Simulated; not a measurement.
## SnNH$_{8}$F: molecular dynamics (part 5 of 5)

SnNH$_{8}$F; RKS PBE-D4/def2-SVP. It belongs to a series of runs on one base structure; here: dynamics from the highest image of the converged band.

Geometry of the input (Å):
```
Sn -0.7915  -0.4823  -0.8783
H  0.8772  0.9307  -1.1149
H  0.2713  -1.5793  -1.6677
H  -2.0510  -1.4822  -0.1584
H  -1.6291  0.7182  -1.7931
H  0.9250  0.1824  1.0967
N  -0.2019  0.1870  1.1808
H  1.5251  0.6335  -0.4795
F  2.1640  0.1802  0.5208
H  -0.5214  1.1452  1.3781
H  -0.5679  -0.4334  1.9157
```

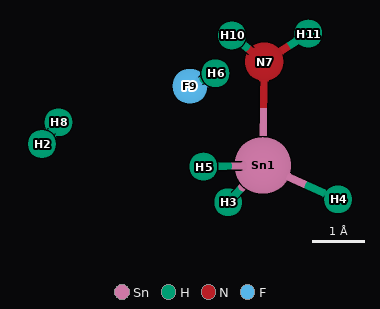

Fig. 1: The geometry at step 174 of the log (ball-and-stick view, seen at a tilt; atoms are numbered from 1 in the order of the input).

## Trajectory as extended XYZ, continued
```
11
Properties=species:S:1:pos:R:3:forces:R:3 step=144 time_fs=72.0 energy=-10159.08002 temperature=465.5
Sn   -0.8003   -0.4961   -0.8447    0.5494   0.2989  -1.2726
H     1.1387    2.3113   -1.9881    0.1865  -0.1752   0.4210
H     0.7312   -0.9869   -1.4778   -0.3016  -0.1974  -0.0037
H    -2.0538   -1.6251   -0.7493   -0.2850  -0.4043   0.0957
H    -1.3148    0.9168   -1.6870   -0.1268  -0.0095  -0.0433
H     1.2719    0.0782    0.9349    1.1442   0.1545  -0.5496
N    -0.3005    0.1953    1.0162    0.4163  -0.2450   0.7472
H     1.4541    1.9857   -1.3497   -0.0884   0.1191  -0.3105
F     2.2337    0.0808    0.5706   -1.2421   0.0307   0.4307
H    -0.5449    1.1760    1.1398   -0.1742   0.3479   0.1532
H    -0.7592   -0.3582    1.7438   -0.0781   0.0804   0.3319
11
Properties=species:S:1:pos:R:3:forces:R:3 step=147 time_fs=73.5 energy=-10159.09472 temperature=477.3
Sn   -0.8013   -0.4973   -0.8442    0.4324   0.1989  -1.1836
H     1.1601    2.3776   -2.0235    0.1657  -0.1582   0.3847
H     0.7500   -0.9562   -1.4681   -0.3535  -0.2298   0.0019
H    -2.0680   -1.6343   -0.7759   -0.1179  -0.2836   0.0683
H    -1.3014    0.9217   -1.6789   -0.1519   0.0282  -0.0874
H     1.3254    0.0660    0.9038   -0.1599   0.1649   0.0253
N    -0.3105    0.1970    1.0143    0.0787  -0.0434   1.2151
H     1.4723    2.0595   -1.3816   -0.0842   0.1026  -0.2871
F     2.2415    0.0774    0.5733    0.1252   0.0192  -0.0908
H    -0.5462    1.1930    1.1349   -0.0770  -0.1791   0.0895
H    -0.7607   -0.3505    1.7706    0.1424   0.3803  -0.1361
11
Properties=species:S:1:pos:R:3:forces:R:3 step=150 time_fs=75.0 energy=-10159.01809 temperature=412.5
Sn   -0.8022   -0.4984   -0.8439    0.2159   0.0833  -1.0743
H     1.1848    2.4408   -2.0512   -0.0445   0.0491  -0.0478
H     0.7614   -0.9306   -1.4583   -0.3488  -0.2701  -0.0111
H    -2.0846   -1.6495   -0.8010    0.0966  -0.1090   0.0493
H    -1.2913    0.9272   -1.6726   -0.1662   0.0407  -0.1108
H     1.3740    0.0572    0.8736   -2.1082   0.1295   0.7584
N    -0.3203    0.1986    1.0142   -0.0814   0.2272   1.4342
H     1.4890    2.1351   -1.4190    0.1105  -0.1046   0.1342
F     2.2495    0.0741    0.5758    2.1114   0.0470  -0.7787
H    -0.5492    1.2064    1.1319   -0.0053  -0.5502   0.0247
H    -0.7594   -0.3351    1.7948    0.2199   0.4572  -0.3781
11
Properties=species:S:1:pos:R:3:forces:R:3 step=153 time_fs=76.5 energy=-10158.99708 temperature=394.5
Sn   -0.8031   -0.4996   -0.8438   -0.0202  -0.0130  -1.0130
H     1.2086    2.5050   -2.0798   -0.1967   0.1940  -0.3647
H     0.7653   -0.9107   -1.4488   -0.2951  -0.3085  -0.0301
H    -2.0991   -1.6671   -0.8250    0.2918   0.0662   0.0517
H    -1.2848    0.9336   -1.6687   -0.1685   0.0221  -0.0998
H     1.3806    0.0513    0.8585   -2.1687   0.1350   0.7816
N    -0.3302    0.2005    1.0164    0.0681   0.3466   1.2502
H     1.5080    2.2086   -1.4537    0.2512  -0.2528   0.4452
F     2.2597    0.0708    0.5776    2.1319   0.0460  -0.7681
H    -0.5524    1.2088    1.1295    0.0002  -0.4756  -0.0107
H    -0.7537   -0.3103    1.8115    0.1059   0.2400  -0.2422
11
Properties=species:S:1:pos:R:3:forces:R:3 step=156 time_fs=78.0 energy=-10159.04068 temperature=430.7
Sn   -0.8040   -0.5007   -0.8439   -0.2274  -0.0633  -1.0052
H     1.2287    2.5728   -2.1152   -0.0725   0.0662  -0.1026
H     0.7629   -0.8975   -1.4399   -0.2027  -0.3389  -0.0495
H    -2.1075   -1.6833   -0.8479    0.4223   0.2005   0.0736
H    -1.2818    0.9404   -1.6669   -0.1594  -0.0222  -0.0589
H     1.3441    0.0484    0.8591   -0.1638   0.2069   0.1691
N    -0.3400    0.2030    1.0204    0.4437   0.2281   0.7736
H     1.5320    2.2772   -1.4798    0.1193  -0.1310   0.1816
F     2.2721    0.0675    0.5785    0.0090  -0.0056  -0.1244
H    -0.5557    1.2015    1.1269   -0.0523   0.0063  -0.0171
H    -0.7459   -0.2806    1.8235   -0.1163  -0.1468   0.1599
11
Properties=species:S:1:pos:R:3:forces:R:3 step=159 time_fs=79.5 energy=-10158.98354 temperature=382.7
Sn   -0.8049   -0.5018   -0.8442   -0.3801  -0.0459  -0.9929
H     1.2474    2.6419   -2.1526    0.1424  -0.1444   0.3488
H     0.7562   -0.8915   -1.4321   -0.0849  -0.3594  -0.0725
H    -2.1069   -1.6953   -0.8692    0.4660   0.2655   0.1015
H    -1.2823    0.9467   -1.6663   -0.1406  -0.0776  -0.0083
H     1.3029    0.0500    0.8637    1.3111   0.2505  -0.2348
N    -0.3491    0.2057    1.0256    0.7668  -0.0299   0.3962
H     1.5584    2.3430   -1.5023   -0.1020   0.0746  -0.2714
F     2.2847    0.0643    0.5793   -1.6101  -0.0299   0.3120
H    -0.5602    1.1944    1.1240   -0.1117   0.5197  -0.0178
H    -0.7405   -0.2539    1.8387   -0.2569  -0.4231   0.4392
11
Properties=species:S:1:pos:R:3:forces:R:3 step=162 time_fs=81.0 energy=-10158.93674 temperature=342.9
Sn   -0.8059   -0.5030   -0.8446   -0.4522   0.0482  -0.9156
H     1.2688    2.7083   -2.1830    0.1808  -0.1817   0.4269
H     0.7477   -0.8933   -1.4259    0.0330  -0.3679  -0.1007
H    -2.0964   -1.7017   -0.8883    0.4172   0.2469   0.1220
H    -1.2858    0.9513   -1.6659   -0.1149  -0.1273   0.0307
H     1.2883    0.0568    0.8638    1.7956   0.2300  -0.3375
N    -0.3570    0.2085    1.0315    0.7608  -0.1253   0.4750
H     1.5829    2.4101   -1.5301   -0.1476   0.1111  -0.3541
F     2.2954    0.0610    0.5804   -2.1862  -0.0121   0.4427
H    -0.5669    1.1978    1.1206   -0.1057   0.5602  -0.0352
H    -0.7402   -0.2358    1.8625   -0.1809  -0.3821   0.2456
11
Properties=species:S:1:pos:R:3:forces:R:3 step=165 time_fs=82.5 energy=-10158.97121 temperature=372.0
Sn   -0.8069   -0.5041   -0.8452   -0.4124   0.2091  -0.7495
H     1.2937    2.7710   -2.2051   -0.0011  -0.0109   0.0466
H     0.7399   -0.9030   -1.4218    0.1183  -0.3591  -0.1267
H    -2.0770   -1.7030   -0.9048    0.2818   0.1441   0.1286
H    -1.2917    0.9532   -1.6649   -0.0863  -0.1577   0.0466
H     1.3113    0.0685    0.8570    1.5304   0.1616  -0.2406
N    -0.3638    0.2111    1.0382    0.4859   0.1036   0.8271
H     1.6046    2.4794   -1.5646    0.0264  -0.0559   0.0185
F     2.3038    0.0577    0.5820   -1.9224   0.0260   0.3613
H    -0.5758    1.2123    1.1165   -0.0305   0.0797  -0.0554
H    -0.7436   -0.2256    1.8911    0.0099  -0.1403  -0.2564
11
Properties=species:S:1:pos:R:3:forces:R:3 step=168 time_fs=84.0 energy=-10159.01139 temperature=405.8
Sn   -0.8081   -0.5052   -0.8460   -0.2424   0.4038  -0.5153
H     1.3186    2.8336   -2.2262   -0.1995   0.1722  -0.3611
H     0.7344   -0.9204   -1.4204    0.1433  -0.3263  -0.1371
H    -2.0517   -1.7012   -0.9185    0.0806  -0.0258   0.1231
H    -1.2995    0.9518   -1.6630   -0.0593  -0.1609   0.0391
H     1.3657    0.0837    0.8453    0.2893   0.1050   0.1061
N    -0.3699    0.2139    1.0461    0.2283   0.4306   0.9747
H     1.6268    2.5473   -1.5988    0.2176  -0.2329   0.4172
F     2.3100    0.0544    0.5839   -0.6159   0.0378   0.0143
H    -0.5854    1.2285    1.1112    0.0374  -0.4465  -0.0462
H    -0.7470   -0.2185    1.9144    0.1206   0.0430  -0.6149
11
Properties=species:S:1:pos:R:3:forces:R:3 step=171 time_fs=85.5 energy=-10158.97171 temperature=372.3
Sn   -0.8092   -0.5062   -0.8468    0.0386   0.5703  -0.2760
H     1.3397    2.8994   -2.2541   -0.1316   0.1076  -0.2232
H     0.7320   -0.9447   -1.4220    0.0977  -0.2651  -0.1198
H    -2.0248   -1.7001   -0.9296   -0.1437  -0.2196   0.1152
H    -1.3086    0.9469   -1.6602   -0.0383  -0.1353   0.0166
H     1.4245    0.1013    0.8364   -1.8574   0.1557   0.6970
N    -0.3755    0.2173    1.0555    0.2004   0.5700   0.6684
H     1.6534    2.6107   -1.6248    0.1443  -0.1626   0.2717
F     2.3156    0.0511    0.5859    1.5893  -0.0527  -0.5852
H    -0.5943    1.2356    1.1050    0.0373  -0.5957  -0.0004
H    -0.7481   -0.2108    1.9252    0.0635   0.0272  -0.5643
11
Properties=species:S:1:pos:R:3:forces:R:3 step=174 time_fs=87.0 energy=-10158.95024 temperature=354.4
Sn   -0.8104   -0.5071   -0.8477    0.3596   0.6313  -0.1047
H     1.3582    2.9673   -2.2863    0.1038  -0.1083   0.2426
H     0.7316   -0.9748   -1.4260   -0.0058  -0.1782  -0.0729
H    -2.0008   -1.7036   -0.9382   -0.3272  -0.3696   0.1175
H    -1.3186    0.9392   -1.6570   -0.0266  -0.0851  -0.0095
H     1.4460    0.1223    0.8418   -2.4106   0.1999   0.8522
N    -0.3808    0.2215    1.0659    0.4449   0.4165  -0.0060
H     1.6827    2.6709   -1.6456   -0.0946   0.0569  -0.1992
F     2.3229    0.0478    0.5872    2.1288  -0.1253  -0.7448
H    -0.6025    1.2308    1.0989   -0.0453  -0.2671   0.0637
H    -0.7479   -0.2028    1.9245   -0.1271  -0.1709  -0.1390
11
Properties=species:S:1:pos:R:3:forces:R:3 step=176 time_fs=88.0 energy=-10158.98833 temperature=386.0
Sn   -0.8112   -0.5077   -0.8483    0.5448   0.5866  -0.0416
H     1.3714    3.0116   -2.3055    0.1943  -0.1902   0.4160
H     0.7313   -0.9970   -1.4297   -0.0899  -0.1116  -0.0309
H    -1.9885   -1.7101   -0.9426   -0.3952  -0.4116   0.1281
H    -1.3256    0.9330   -1.6550   -0.0241  -0.0429  -0.0261
H     1.4322    0.1387    0.8554   -1.1785   0.0784   0.4828
N    -0.3840    0.2248    1.0729    0.6910   0.1789  -0.4765
H     1.7015    2.7113   -1.6612   -0.1871   0.1401  -0.3748
F     2.3291    0.0456    0.5877    0.8396  -0.0202  -0.3741
H    -0.6084    1.2239    1.0954   -0.1331   0.1163   0.1055
H    -0.7491   -0.1992    1.9217   -0.2619  -0.3238   0.1918
11
Properties=species:S:1:pos:R:3:forces:R:3 step=179 time_fs=89.5 energy=-10158.98424 temperature=382.8
Sn   -0.8122   -0.5084   -0.8492    0.7122   0.3972   0.0070
H     1.3946    3.0748   -2.3272    0.1200  -0.1219   0.2655
H     0.7292   -1.0322   -1.4356   -0.2049  -0.0117   0.0309
H    -1.9771   -1.7272   -0.9467   -0.3923  -0.3628   0.1538
H    -1.3364    0.9230   -1.6525   -0.0260   0.0227  -0.0508
H     1.3948    0.1639    0.8830    0.8157  -0.2132  -0.1678
N    -0.3879    0.2297    1.0827    0.9562  -0.1992  -0.8422
H     1.7264    2.7744   -1.6909   -0.1154   0.0735  -0.2273
F     2.3389    0.0422    0.5880   -1.2838   0.2459   0.2790
H    -0.6199    1.2166    1.0922   -0.2480   0.5642   0.1589
H    -0.7558   -0.1999    1.9214   -0.3337  -0.3948   0.3931
11
Properties=species:S:1:pos:R:3:forces:R:3 step=182 time_fs=91.0 energy=-10158.93064 temperature=337.4
Sn   -0.8131   -0.5091   -0.8502    0.7122   0.1231   0.0615
H     1.4200    3.1356   -2.3438   -0.1220   0.0975  -0.1963
H     0.7226   -1.0677   -1.4409   -0.2720   0.0721   0.0721
H    -1.9740   -1.7520   -0.9475   -0.2800  -0.1972   0.1803
H    -1.3479    0.9135   -1.6511   -0.0290   0.0756  -0.0765
H     1.3731    0.1847    0.9076    1.6985  -0.4184  -0.5172
N    -0.3903    0.2345    1.0913    0.8801  -0.3044  -0.6678
H     1.7492    2.8387   -1.7250    0.1244  -0.1428   0.2308
F     2.3474    0.0390    0.5887   -2.2739   0.4277   0.6249
H    -0.6365    1.2205    1.0925   -0.2476   0.4527   0.2026
H    -0.7692   -0.2086    1.9287   -0.1905  -0.1860   0.0857
11
Properties=species:S:1:pos:R:3:forces:R:3 step=185 time_fs=92.5 energy=-10158.92561 temperature=333.1
Sn   -0.8139   -0.5097   -0.8511    0.5635  -0.1387   0.1688
H     1.4431    3.1983   -2.3640   -0.2203   0.1864  -0.3755
H     0.7104   -1.1017   -1.4446   -0.2701   0.1279   0.0809
H    -1.9768   -1.7809   -0.9445   -0.1136   0.0260   0.1966
H    -1.3599    0.9055   -1.6514   -0.0255   0.1003  -0.0996
H     1.3865    0.1967    0.9214    1.6834  -0.4704  -0.5733
N    -0.3913    0.2388    1.0988    0.5422  -0.0830  -0.3121
H     1.7744    2.9002   -1.7546    0.2208  -0.2273   0.4057
F     2.3533    0.0364    0.5900   -2.2793   0.4678   0.6705
H    -0.6583    1.2335    1.0971   -0.1275  -0.1097   0.2290
H    -0.7867   -0.2211    1.9376    0.0264   0.1207  -0.3910
11
Properties=species:S:1:pos:R:3:forces:R:3 step=188 time_fs=94.0 energy=-10158.96991 temperature=370.3
Sn   -0.8146   -0.5104   -0.8519    0.3241  -0.3098   0.3306
H     1.4620    3.2645   -2.3914   -0.0212   0.0079  -0.0120
H     0.6924   -1.1329   -1.4467   -0.1985   0.1523   0.0583
H    -1.9821   -1.8092   -0.9373    0.0460   0.2405   0.1987
H    -1.3725    0.8997   -1.6537   -0.0103   0.0892  -0.1127
H     1.4348    0.1989    0.9234    0.7510  -0.3164  -0.2795
N    -0.3916    0.2429    1.1059    0.2262   0.1804  -0.1821
H     1.8039    2.9573   -1.7764    0.0202  -0.0441   0.0380
F     2.3567    0.0343    0.5921   -1.2794   0.3157   0.3626
H    -0.6828    1.2442    1.1065    0.0047  -0.5915   0.2181
H    -0.8037   -0.2312    1.9385    0.1372   0.2759  -0.6199
11
Properties=species:S:1:pos:R:3:forces:R:3 step=191 time_fs=95.5 energy=-10158.94991 temperature=353.0
Sn   -0.8152   -0.5111   -0.8527    0.0670  -0.3636   0.5044
H     1.4804    3.3309   -2.4191    0.1926  -0.1837   0.3618
H     0.6703   -1.1609   -1.4476   -0.0750   0.1501   0.0144
H    -1.9865   -1.8325   -0.9258    0.1573   0.4013   0.1915
H    -1.3853    0.8957   -1.6585    0.0164   0.0460  -0.1084
H     1.4972    0.1947    0.9203   -1.3273   0.0941   0.4881
N    -0.3914    0.2473    1.1126    0.1511   0.2550  -0.3989
H     1.8337    3.0135   -1.7974   -0.1948   0.1518  -0.3397
F     2.3588    0.0325    0.5946    0.8883  -0.0871  -0.4196
H    -0.7074    1.2429    1.1206    0.0506  -0.6355   0.1639
H    -0.8181   -0.2359    1.9267    0.0738   0.1716  -0.4575
11
Properties=species:S:1:pos:R:3:forces:R:3 step=194 time_fs=97.0 energy=-10158.89128 temperature=304.1
Sn   -0.8158   -0.5119   -0.8535   -0.1369  -0.3203   0.6260
H     1.5026    3.3937   -2.4397    0.1651  -0.1585   0.3043
H     0.6465   -1.1858   -1.4482    0.0673   0.1327  -0.0352
H    -1.9876   -1.8472   -0.9101    0.2017   0.4892   0.1848
H    -1.3977    0.8927   -1.6656    0.0493  -0.0158  -0.0835
H     1.5319    0.1925    0.9274   -2.6948   0.3860   1.0406
N    -0.3910    0.2521    1.1187    0.3623   0.0827  -0.8180
H     1.8598    3.0725   -1.8249   -0.1681   0.1301  -0.2852
F     2.3618    0.0306    0.5966    2.2835  -0.3743  -0.9847
H    -0.7310    1.2286    1.1381   -0.0221  -0.2184   0.0834
H    -0.8311   -0.2372    1.9055   -0.1072  -0.1334  -0.0324
11
Properties=species:S:1:pos:R:3:forces:R:3 step=197 time_fs=98.5 energy=-10158.94538 temperature=348.9
Sn   -0.8165   -0.5127   -0.8541   -0.2391  -0.2139   0.6623
H     1.5279    3.4534   -2.4544   -0.0819   0.0647  -0.1198
H     0.6242   -1.2077   -1.4495    0.1922   0.1141  -0.0758
H    -1.9845   -1.8515   -0.8905    0.1757   0.4974   0.1835
H    -1.4091    0.8894   -1.6744    0.0812  -0.0781  -0.0446
H     1.5142    0.1974    0.9546   -1.0797   0.0707   0.3657
N    -0.3900    0.2570    1.1235    0.6429  -0.2548  -1.0873
H     1.8826    3.1341   -1.8580    0.0784  -0.0905   0.1366
F     2.3671    0.0283    0.5975    0.6043  -0.0579  -0.3222
H    -0.7552    1.2100    1.1575   -0.1497   0.3542   0.0056
H    -0.8463   -0.2413    1.8835   -0.2244  -0.4061   0.2961
11
Properties=species:S:1:pos:R:3:forces:R:3 step=200 time_fs=100.0 energy=-10158.93310 temperature=338.9
Sn   -0.8171   -0.5136   -0.8546   -0.2237  -0.0662   0.6397
H     1.5516    3.5144   -2.4714   -0.2432   0.2117  -0.3833
H     0.6059   -1.2272   -1.4524    0.2726   0.1063  -0.0990
H    -1.9777   -1.8453   -0.8669    0.0843   0.4232   0.1838
H    -1.4187    0.8844   -1.6842    0.1062  -0.1234  -0.0087
H     1.4734    0.2037    0.9895    0.8795  -0.3250  -0.5418
N    -0.3881    0.2615    1.1267    0.6121  -0.4986  -0.9216
H     1.9070    3.1938   -1.8884    0.2396  -0.2352   0.3983
F     2.3731    0.0260    0.5982   -1.4708   0.3410   0.5720
H    -0.7825    1.1984    1.1770   -0.1600   0.5595  -0.0583
H    -0.8659   -0.2537    1.8671   -0.0966  -0.3932   0.2189
```

## Summary

- outcome: finished
- mean temperature over the second half: 423 K
- trajectory: 200 steps, 100 fs
- ensemble: nve
- temperature in the input: 100.0 K
- time step: 0.5 fs
- potential energy (last step): −10158.9331 eV
- mean-field energy (last step): −10158.7951 eV
- largest force (length of the vector) (last step): 1.615 eV/Å
- hardware: 2 threads of Arm Neoverse V1, 24 GiB of memory available, shared host
- wall time: 5.5 min (CPU time 11 min)
- peak memory: 0.13 GiB

## Notes

So short a trajectory is not equilibrated.
